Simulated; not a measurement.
# wB97M-V/3-21G run of H2S (SMILES S)

Aim: the electronic atomisation energy of H2S at wB97M-V/3-21G, from 3 runs. 

The calculation is run with an electronic-structure code.

**1. The system as given**

H2S: 3 atoms, total charge 0, spin state singlet. As SMILES, `S`. The shape is that of a PBE0-D4/def2-TZVP optimisation.

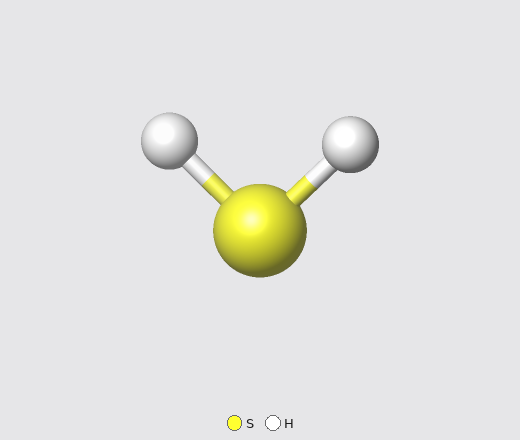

Viewed from a chosen angle; sulfur yellow, hydrogen white.

**2. A single-point energy at wB97M-V/3-21G**

run.yaml reads:

```yaml
crystal:
  periodic: [false, false, false]
  atoms:
    - symbol: S
      position_ang: [0.495500, -0.280600, 0.243900]
    - symbol: H
      position_ang: [0.097900, 0.997700, 0.162400]
    - symbol: H
      position_ang: [-0.593400, -0.717100, -0.406300]
basis:
  gaussian: {orbitals: 3-21G.json}
hamiltonian: {xc: {name: wB97M-V}}
accuracy: high
```

The basis set 3-21G is read from a file made from the Basis Set Exchange's data (not shown).

Launch:

```sh
$ dft run run.yaml --threads 1 --pin off --max-ram 2610MiB --events-out events.jsonl --progress --plain --runs-dir runs
```

The program printed:

```text
Warning: RAYON_NUM_THREADS=1 ignored (pool sized by the plan → 1); use --threads N
Functional definition: wB97M-V
  name "wB97M-V"
  parameter omega = 0.3/bohr
  parameter cx = 0.15
  parameter cx01 = 1.007
  parameter cx10 = 0.259
  parameter css00 = 0.443
  parameter css04 = -1.437
  parameter css10 = -4.535
  parameter css20 = -3.390
  parameter css43 = 4.278
  parameter cos00 = 1.000
  parameter cos10 = 1.358
  parameter cos20 = 2.924
  parameter cos21 = -8.812
  parameter cos60 = -1.390
  parameter cos61 = 9.142
  parameter b = 6.0
  parameter c = 0.01
  gx(w, u) = 1 - cx + cx01*u + cx10*w
  gss(w, u) = css00 + css04*u^4 + css10*w + css20*w^2 + css43*w^4*u^3
  gos(w, u) = cos00 + cos10*w + (cos20 + cos21*u)*w^2 + (cos60 + cos61*u)*w^6
  exchange = spin_sum(e_x_unif_sr(omega)*gx(b97_w, b97_u_x)) + cx*exact_x_sr(omega) + exact_x_lr(omega)
  correlation = spin_sum(e_c_pw_mod_same_spin*gss(b97_w, b97_u_same))
      + integral(e_c_pw_mod_opposite_spin*gos(b97_w_opposite, b97_u_opposite)) + vv10(b, c)
315 factors; integrals over basis functions are off by at most 4.1e-9 eV
123 factors; integrals over basis functions are off by at most 1.6e-9 eV
mean field evaluation 1: about -10812.2867 eV, gradient 1.2e1 eV
mean field evaluation 2: about -10812.7340 eV, gradient 5.5e0 eV
mean field evaluation 4: about -10812.8126 eV, gradient 7.0e-2 eV
mean field evaluation 8: about -10812.7990 eV, gradient 1.4e-3 eV
mean field evaluation 16: about -10812.7990 eV, gradient 3.0e-8 eV
mean field -10812.79899152 eV, -397.3630337600 hartree, gradient 3.0e-8 eV, S^2 0.000000; 0 other end points of the search recorded, 0 dependent functions left out
reference -10812.79899359 eV, -397.3630338360 hartree; 9, 9 occupied and 8, 8 virtual orbitals, 315 factors
Total energy: -10812.79899359 eV, -397.3630338360 hartree
```

Run time: 6.6 s. Hardware: 1 thread of Arm Neoverse V1, shared host; peak memory 0.18 GiB.

**3. The H atom**

input.yaml reads:

```yaml
crystal:
  periodic: [false, false, false]
  atoms:
    - {symbol: H, position_ang: [0.000000, 0.000000, 0.000000]}
basis:
  gaussian: {orbitals: 3-21G.json}
magnetization: {spin_polarized: true, initial_magnetization: 1}
hamiltonian: {xc: {name: wB97M-V}}
total_charge: 0
accuracy: high
```

The basis set 3-21G is read from a file made from the Basis Set Exchange's data (not shown).

Run the same way, it converges to -0.48621 Eh (log not shown).

**4. The S atom, same level**

job.yaml reads:

```yaml
basis:
  gaussian:
    orbitals: 3-21G.json
crystal:
  periodic: [false, false, false]
  atoms:
    - {symbol: S, position_ang: [0.000000, 0.000000, 0.000000]}
hamiltonian:
  xc: {name: wB97M-V}
magnetization:
  spin_polarized: true
  initial_magnetization: 2
accuracy: high
```

The basis set 3-21G is read from a file made from the Basis Set Exchange's data (not shown).

Run the same way, it converges to -396.12671 Eh (log not shown).

**5. Outcome**

At wB97M-V/3-21G:

| quantity | value |
| --- | --- |
| molecule: total energy | -397.36303 Eh |
| H atom: total energy | -0.48621 Eh |
| H atom: ⟨S²⟩ | 0.750 |
| S atom: total energy | -396.12671 Eh |
| S atom: ⟨S²⟩ | 2.001 |
| electronic atomisation energy | 7.181 eV |

In words: Taking the molecule apart into free atoms costs 7.18 eV (166 kcal/mol), before zero-point energy and without spin-orbit coupling. The basis has no polarisation functions, which makes bonds too weak.
